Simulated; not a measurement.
# What a change does: single-point calculation on MoN2H4O2

System: MoN2H4O2.
Method of run 1: RHF/def2-TZVP.

The geometry comes from this level: r2SCAN-D4/def2-SVP. Text and figures count atoms from 1; the logs count them from 0 in places.

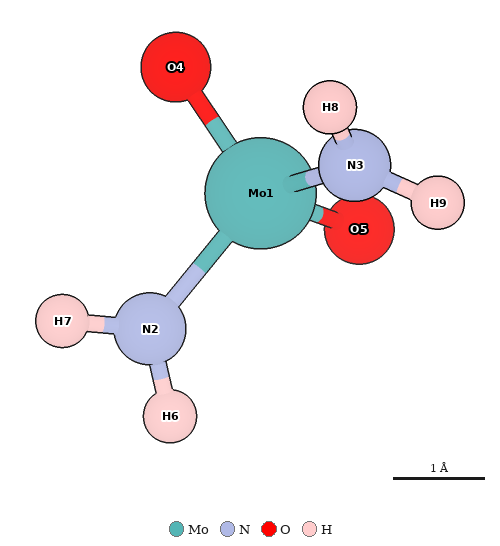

**Figure 1.** The input geometry (ball-and-stick view, seen at a tilt; atoms are numbered from 1 in the order of the input). Sticks mark near contacts. Bond lengths as drawn: H–N 1.02 Å, Mo–N 1.94 Å and Mo–O 1.70 Å.

## Input file, run 1
```yaml
crystal:
  periodic: [false, false, false]
  atoms:
    - {symbol: Mo, position_ang: [0.540308, 0.000749, 0.372484]}
    - {symbol: N, position_ang: [-0.356902, 1.601404, -0.249358]}
    - {symbol: N, position_ang: [-0.356890, -1.602389, -0.242954]}
    - {symbol: O, position_ang: [0.479537, 0.004052, 2.067507]}
    - {symbol: O, position_ang: [2.103056, -0.000486, -0.286786]}
    - {symbol: H, position_ang: [-0.125569, 2.091915, -1.110692]}
    - {symbol: H, position_ang: [-1.079035, 2.094191, 0.271909]}
    - {symbol: H, position_ang: [-1.078751, -2.093334, 0.280414]}
    - {symbol: H, position_ang: [-0.125755, -2.096103, -1.102514]}
basis:
  gaussian: {orbitals: def2-TZVP, initial_orbitals: start.molden}
hamiltonian: {xc: hf}
scf: {omitted_lower_state_checks: [starts]}
output: {orbitals: {seedname: orbitals}}
```

Launched with:
```bash
dft run in.yaml --threads 2 --pin off --events-out ev --progress --plain --max-ram 4352MiB
```

Hardware: 2 threads of Intel Xeon @ 2.50GHz, 163 GiB of memory available, shared host.

## Output (run 1)
```
Functional definition: HF
  exchange = exact_x
  correlation = 0
these checks for a lower state are left out or cut short: starts
1364 factors; their error is unknown
mean field evaluation 1: about -8941.2873 eV, gradient 2.9e1 eV
mean field evaluation 2: about -8942.5119 eV, gradient 1.5e0 eV
mean field evaluation 4: about -8942.9326 eV, gradient 1.3e0 eV
mean field -8942.93442842 eV, -328.6467785057 hartree, gradient 2.5e-5 eV, S^2 0.000000; 0 other end points of the search recorded, 0 dependent functions left out
reference -8942.93442842 eV, -328.6467785057 hartree; 24, 24 occupied and 164, 164 virtual orbitals, 1364 factors
Total energy: -8942.93442842 eV, -328.6467785057 hartree
Checks for a lower state left out: starts
```

For run 2 the input was changed thus:
```diff
-  gaussian: {orbitals: def2-TZVP, initial_orbitals: start.molden}
+  gaussian: {orbitals: STO-3G}
```

Predict how the results change.

The total energy of run 2 is 2425275.2 kcal/mol lower, which measures the change of settings and not a stability. The HOMO goes from −11.07 to −7.65 eV. The LUMO goes from 1.75 to 6.01 eV. The basis functions go from 188 to 51.

## Output (run 2)
```
Functional definition: HF
  exchange = exact_x
  correlation = 0
these checks for a lower state are left out or cut short: starts
673 factors; integrals over basis functions are off by at most 3.4e-4 eV
mean field evaluation 1: about -114099.9852 eV, gradient 6.6e1 eV
mean field evaluation 2: about -114100.0588 eV, gradient 6.6e1 eV
mean field evaluation 4: about -114112.6843 eV, gradient 5.8e0 eV
mean field evaluation 8: about -114112.8196 eV, gradient 1.4e-1 eV
mean field -114112.81837020 eV, -4193.5687266586 hartree, gradient 2.5e-5 eV, S^2 0.000000; 0 other end points of the search recorded, 0 dependent functions left out
reference -114112.81837020 eV, -4193.5687266586 hartree; 38, 38 occupied and 13, 13 virtual orbitals, 673 factors
Total energy: -114112.81837020 eV, -4193.5687266586 hartree
Checks for a lower state left out: starts
```

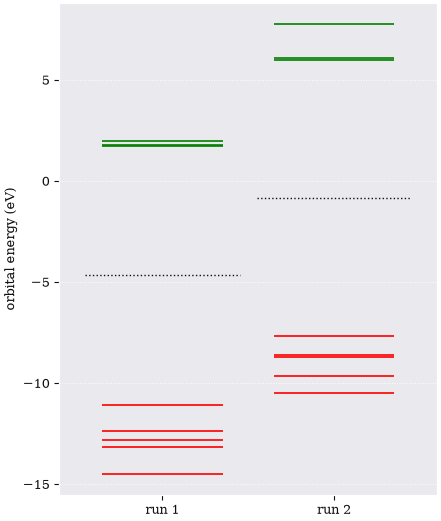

**Figure 2.** The five highest filled and three lowest empty orbital energies of the two runs; the dotted lines part filled from empty levels. The HOMO–LUMO gap is 12.82 eV in run 1 and 13.66 eV in run 2.

## The two runs side by side

| quantity | run 1 | run 2 |
| --- | --- | --- |
| outcome | converged | converged |
| total energy (hartree) | −328.646779 | −4193.568727 |
| HOMO (eV) | −11.07 | −7.65 |
| LUMO (eV) | 1.75 | 6.01 |
| basis functions | 188 | 51 |
| wall time (shared host) | 5 s | 0.85 s |
